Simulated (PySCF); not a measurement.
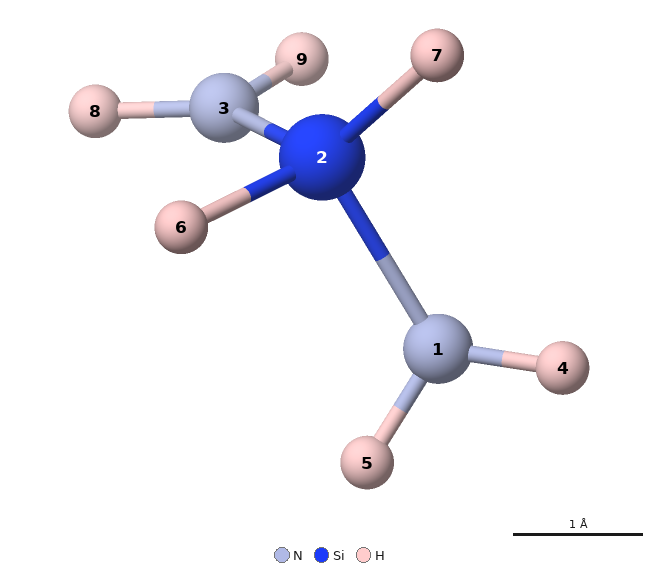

Geometry: a frame of a GFN2-xTB molecular-dynamics simulation, not a minimum.

Give the bond lengths.

| bond | length (Å) | order |
| --- | --- | --- |
| N1–Si2 | 1.797 | single |
| N1–H4 | 1.022 | single |
| N1–H5 | 1.049 | single |
| Si2–N3 | 1.695 | single |
| Si2–H6 | 1.475 | single |
| Si2–H7 | 1.564 | single |
| N3–H8 | 1.045 | single |
| N3–H9 | 1.016 | single |

Cost: the PBE0/pcSseg-1 NMR shielding run behind this (9 atoms in its input) took 11 s on one thread (processor not recorded).
